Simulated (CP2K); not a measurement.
**C7H14 ((z)-3-methyl-3-hexene): PM6**

What is the vertical electron affinity of C7H14 ((z)-3-methyl-3-hexene) at PM6? 

The calculation is run with CP2K 2026.2.

6 further runs of the same task are left out: 5 that didn't finish, 1 set aside as unsound or not needed.

## 1. Starting point

The species is C7H14 (21 atoms), meant as a singlet with charge 0. SMILES: `CC/C=C(/C)CC`. The shape is that of a GFN2-xTB optimisation. This is one conformer, not always the lowest.

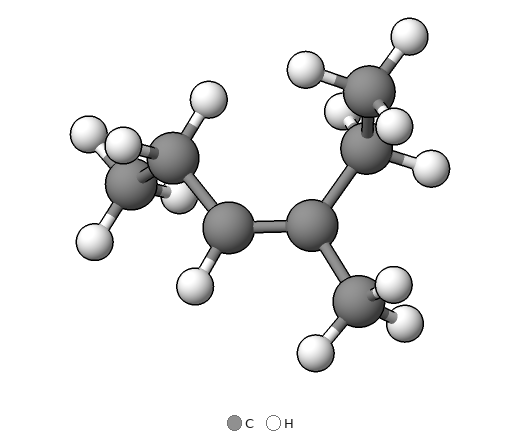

Viewed from a chosen angle; carbon grey, hydrogen white.

## 2. Energy and gradient at PM6

The input, job.py:

```python
import numpy as np
from ase import Atoms
from ase.calculators.cp2k import CP2K

atoms = Atoms(['C', 'C', 'C', 'C', 'C', 'C', 'C', 'H', 'H', 'H', 'H', 'H', 'H', 'H', 'H', 'H', 'H', 'H', 'H', 'H', 'H'],
              positions=[(0.790790, -1.552920, -2.342890),
                         (1.102990, -0.481580, -1.297370),
                         (-0.126770, 0.300490, -0.953450),
                         (-0.726020, 0.395900, 0.226900),
                         (-1.962380, 1.228070, 0.406280),
                         (-0.230130, -0.267050, 1.485810),
                         (0.781210, 0.617530, 2.217290),
                         (0.068820, -2.265070, -1.948960),
                         (1.693910, -2.092290, -2.620220),
                         (0.370410, -1.100520, -3.238560),
                         (1.532340, -0.950740, -0.412740),
                         (1.851230, 0.204470, -1.706680),
                         (-0.560810, 0.823170, -1.797950),
                         (-1.812590, 1.961670, 1.197850),
                         (-2.223200, 1.752350, -0.509430),
                         (-2.802470, 0.596380, 0.695970),
                         (0.233540, -1.227410, 1.255880),
                         (-1.078360, -0.458500, 2.146680),
                         (1.643340, 0.810840, 1.583280),
                         (1.121260, 0.132770, 3.130040),
                         (0.332890, 1.572430, 2.482280)])
atoms.set_cell([14.7, 14.2, 16.4])
atoms.center()
cp2k_input = """
&FORCE_EVAL
 METHOD QS
 &DFT
  &QS
   METHOD PM6
   EPS_DEFAULT 1.0E-10
   &SE
    &COULOMB
     CUTOFF [angstrom] 50
     RC_RANGE [angstrom] 0
    &END COULOMB
    &EXCHANGE
     CUTOFF [angstrom] 50
     RC_RANGE [angstrom] 0
    &END EXCHANGE
   &END SE
  &END QS
  &POISSON
   PERIODIC NONE
   POISSON_SOLVER ANALYTIC
  &END POISSON
  &SCF
   SCF_GUESS ATOMIC
   EPS_SCF 1.0E-06
   MAX_SCF 150
   &DIAGONALIZATION
    ALGORITHM STANDARD
   &END DIAGONALIZATION
   &MIXING
    METHOD DIRECT_P_MIXING
    ALPHA 0.4
   &END MIXING
  &END SCF
  &PRINT
   &MOMENTS
    PERIODIC F
    REFERENCE COM
    MAX_MOMENT 1
   &END MOMENTS
   &MO ON
    ENERGIES T
    OCCUPATION_NUMBERS T
    NDIGITS 6
    &EACH
     QS_SCF 0
    &END EACH
    ADD_LAST NUMERIC
   &END MO
   &HIRSHFELD OFF
   &END HIRSHFELD
  &END PRINT
 &END DFT
 &SUBSYS
 &END SUBSYS
&END FORCE_EVAL
"""
calculator = CP2K(command="cp2k.psmp -s", label="qs", inp=cp2k_input, basis_set=None, basis_set_file=None, potential_file=None, pseudo_potential=None, xc=None, cutoff=None, max_scf=None, charge=None, uks=False,
            force_eval_method=None, print_level="LOW", poisson_solver=None, stress_tensor=False)
atoms.calc = calculator
print("E / eV:", round(atoms.get_potential_energy(), 6))
forces = atoms.get_forces()
print(np.array2string(forces, precision=5, suppress_small=True))
print("largest force / (eV/A): %.4f" % np.linalg.norm(forces, axis=1).max())
```

Started as:

```
OMP_NUM_THREADS=1 python job.py
```

Standard output:

```text
E / eV: -1048.211471
[[ 0.04108  0.10445  0.12736]
 [-0.40095  0.02923 -0.09712]
 [ 0.15525 -0.00438 -0.73474]
 [-0.10973  0.02851  0.79889]
 [ 0.24472 -0.22297 -0.01611]
 [ 0.03959  0.39364 -0.08021]
 [-0.15303 -0.1265  -0.09912]
 [-0.15758 -0.20114 -0.01225]
 [ 0.11726 -0.14401 -0.09602]
 [-0.09693 -0.0148  -0.2346 ]
 [ 0.2848  -0.16484  0.39791]
 [ 0.37364  0.27739 -0.03714]
 [-0.02109  0.10501 -0.32672]
 [-0.03301  0.21994  0.13317]
 [-0.1932   0.20102 -0.15306]
 [-0.23628 -0.06206  0.01926]
 [ 0.10841 -0.47125 -0.08904]
 [-0.31087 -0.25944  0.30721]
 [ 0.23979  0.10552 -0.07381]
 [ 0.11514 -0.0298   0.17622]
 [-0.00703  0.23648  0.08991]]
largest force / (eV/A): 0.8069
```

qs.out, shortened:

```text
CP2K| version string:                                       CP2K version 2026.2
[...]
 GLOBAL| Method name                                                        CP2K
[...]
 GLOBAL| Run type                                                   ENERGY_FORCE
[...]
 *** WARNING in qs_kind_types.F:2264 :: Information provided in the input ***
 *** file regarding BASIS for KIND <C> will be ignored!                   ***
 *** WARNING in qs_kind_types.F:2264 :: Information provided in the input ***
 *** file regarding BASIS for KIND <H> will be ignored!                   ***
[...]
                             - Atoms:                                         21
[...]
                             - Spherical basis functions:                     42
[...]
 Number of electrons:                                                         42
[...]
     1 P_Mix/Diag. 0.40E+00    0.0     0.73102081       -25.3853199246 -2.54E+01
[...]
    17 DIIS/Diag.  0.69E-07    0.0     0.00000014       -38.5210644310 -3.41E-12
  *** SCF run converged in    17 steps ***
  Core-core repulsion energy [eV]:                           4235.09201537223362
  Core Hamiltonian energy [eV]:                             -1658.87086507606955
  Two-electron integral energy [eV]:                        -7248.86524218150316
  Electronic energy [eV]:                                   -5283.30348616682113
  Total energy [eV]:                                        -1048.21147079458751
  Atomic reference energy [eV]:                              1047.37289962538193
  Heat of formation [kcal/mol]:                               -19.33791209005967
[...]
 SE_DIPOLE| Moment [Debye]          0.14513817      -0.04253584      -0.42755013
 SE_DIPOLE| Derivative [a.u.]       0.00000000       0.00000000       0.00000000
 ENERGY| Total FORCE_EVAL ( QS ) energy [hartree]            -38.521064430982051
[...]
```

It took 1.3 s on 1 thread of Intel Xeon 6975P-C (Granite Rapids), shared host; peak memory 0.19 GiB.

## 3. The doublet anion

The input, cp2k_ase.py:

```python
import numpy as np
from ase import Atoms
from ase.calculators.cp2k import CP2K

atoms = Atoms(['C', 'C', 'C', 'C', 'C', 'C', 'C', 'H', 'H', 'H', 'H', 'H', 'H', 'H', 'H', 'H', 'H', 'H', 'H', 'H', 'H'],
              positions=[(0.790790, -1.552920, -2.342890),
                         (1.102990, -0.481580, -1.297370),
                         (-0.126770, 0.300490, -0.953450),
                         (-0.726020, 0.395900, 0.226900),
                         (-1.962380, 1.228070, 0.406280),
                         (-0.230130, -0.267050, 1.485810),
                         (0.781210, 0.617530, 2.217290),
                         (0.068820, -2.265070, -1.948960),
                         (1.693910, -2.092290, -2.620220),
                         (0.370410, -1.100520, -3.238560),
                         (1.532340, -0.950740, -0.412740),
                         (1.851230, 0.204470, -1.706680),
                         (-0.560810, 0.823170, -1.797950),
                         (-1.812590, 1.961670, 1.197850),
                         (-2.223200, 1.752350, -0.509430),
                         (-2.802470, 0.596380, 0.695970),
                         (0.233540, -1.227410, 1.255880),
                         (-1.078360, -0.458500, 2.146680),
                         (1.643340, 0.810840, 1.583280),
                         (1.121260, 0.132770, 3.130040),
                         (0.332890, 1.572430, 2.482280)])
atoms.set_cell([14.7, 14.2, 16.4])
atoms.center()
cp2k_input = """
&FORCE_EVAL
    METHOD QS
    &DFT
        CHARGE -1
        MULTIPLICITY 2
        SPIN_POLARIZED T
        &QS
            METHOD PM6
            EPS_DEFAULT 1.0E-10
            &SE
                &COULOMB
                    CUTOFF [angstrom] 50
                    RC_RANGE [angstrom] 0
                &END COULOMB
                &EXCHANGE
                    CUTOFF [angstrom] 50
                    RC_RANGE [angstrom] 0
                &END EXCHANGE
            &END SE
        &END QS
        ! isolated system
        &POISSON
            PERIODIC NONE
            POISSON_SOLVER ANALYTIC
        &END POISSON
        &SCF
            SCF_GUESS ATOMIC
            EPS_SCF 1.0E-06
            MAX_SCF 100
            &DIAGONALIZATION
                ALGORITHM STANDARD
            &END DIAGONALIZATION
            &MIXING
                METHOD DIRECT_P_MIXING
                ALPHA 0.4
            &END MIXING
        &END SCF
        ! extra output
        &PRINT
            &MOMENTS
                PERIODIC F
                REFERENCE COM
                MAX_MOMENT 1
            &END MOMENTS
            &MO ON
                ENERGIES T
                OCCUPATION_NUMBERS T
                NDIGITS 6
                &EACH
                    QS_SCF 0
                &END EACH
                ADD_LAST NUMERIC
            &END MO
            &HIRSHFELD OFF
            &END HIRSHFELD
        &END PRINT
    &END DFT
    &SUBSYS
    &END SUBSYS
&END FORCE_EVAL
"""
calc = CP2K(command="cp2k.psmp -s", label="qs", inp=cp2k_input, basis_set=None, basis_set_file=None, potential_file=None, pseudo_potential=None, xc=None, cutoff=None, max_scf=None, charge=None, uks=False,
            force_eval_method=None, print_level="LOW", poisson_solver=None, stress_tensor=False)
atoms.calc = calc
e = atoms.get_potential_energy()
f = atoms.get_forces()
print(f"energy = {e:.6f} eV")
print("forces (eV/angstrom):")
for s, v in zip(atoms.get_chemical_symbols(), f):
    print(f"{s:2s} {v[0]:10.5f} {v[1]:10.5f} {v[2]:10.5f}")
```

Started as:

```
OMP_NUM_THREADS=1 python cp2k_ase.py
```

Standard output:

```text
energy = -1047.229257 eV
forces (eV/angstrom):
C     0.30873   -0.46940   -0.37840
C    -0.71213    0.53926    0.21846
C     1.78706   -0.12680   -3.88724
C    -1.49430   -0.08714    3.63506
C    -0.07225   -0.01423    0.21154
C    -0.33625    0.43231   -0.52266
C     0.29294   -0.02783    0.58252
H    -0.15989   -0.03675    0.04330
H     0.05845   -0.13548   -0.09747
H    -0.11908    0.02606   -0.08124
H     0.18951   -0.13298    0.34410
H     0.36191    0.18055   -0.08544
H     0.11589   -0.06297   -0.01085
H    -0.01907    0.18743    0.07324
H    -0.04885    0.08221   -0.11497
H    -0.18608   -0.05149   -0.01481
H     0.10889   -0.34419   -0.11841
H    -0.24302   -0.20947    0.28564
H     0.07473    0.08270   -0.16186
H     0.12205    0.01698    0.13409
H    -0.02924    0.15124   -0.05462
```

qs.out, shortened:

```text
CP2K| version string:                                       CP2K version 2026.2
[...]
 GLOBAL| Method name                                                        CP2K
[...]
 GLOBAL| Run type                                                   ENERGY_FORCE
[...]
 *** WARNING in qs_kind_types.F:2264 :: Information provided in the input ***
 *** file regarding BASIS for KIND <C> will be ignored!                   ***
 *** WARNING in qs_kind_types.F:2264 :: Information provided in the input ***
 *** file regarding BASIS for KIND <H> will be ignored!                   ***
[...]
                             - Atoms:                                         21
[...]
                             - Spherical basis functions:                     42
[...]
 Number of electrons:                                                         22
[...]
     1 P_Mix/Diag. 0.40E+00    0.0     0.36949244       -25.5263626892 -2.55E+01
[...]
    17 DIIS/Diag.  0.11E-06    0.0     0.00000031       -38.4849687284 -1.19E-11
  *** SCF run converged in    17 steps ***
  Core-core repulsion energy [eV]:                           4235.09201537223362
  Core Hamiltonian energy [eV]:                             -1676.88566299098602
  Two-electron integral energy [eV]:                        -7210.87121831358127
  Electronic energy [eV]:                                   -5282.32127214777665
  Total energy [eV]:                                        -1047.22925677554281
  Atomic reference energy [eV]:                              1047.37289962538193
  Heat of formation [kcal/mol]:                                 3.31248307187333
[...]
 SE_DIPOLE| Moment [Debye]         -1.18010222       1.02529070      -1.23311897
 SE_DIPOLE| Derivative [a.u.]       0.00000000       0.00000000       0.00000000
 ENERGY| Total FORCE_EVAL ( QS ) energy [hartree]            -38.484968728382199
[...]
```

Wall time 1.4 s (1 thread of Intel Xeon 6975P-C (Granite Rapids), shared host); peak memory 0.19 GiB.

## 4. What came out

At PM6:

| quantity | value |
| --- | --- |
| singlet C7H14: total energy | -38.52106 Eh |
| singlet C7H14: dipole moment | 0.45 D |
| singlet C7H14: HOMO energy | -9.25 eV |
| singlet C7H14: heat of formation | -19.3 kcal/mol |
| doublet anion: total energy | -38.48497 Eh |
| doublet anion: HOMO energy (highest over α and β) | 0.39 eV |
| doublet anion: heat of formation | 3.3 kcal/mol |
| vertical electron affinity (to the doublet anion) | -0.982 eV |

The anion lies 0.98 eV (94.8 kJ/mol) above the neutral: the electron isn't bound at this level. The HOMO (doublet anion) lies at positive energy, 0.39 eV: the electron is unbound at this level or held by a compact basis; values depend on the basis.
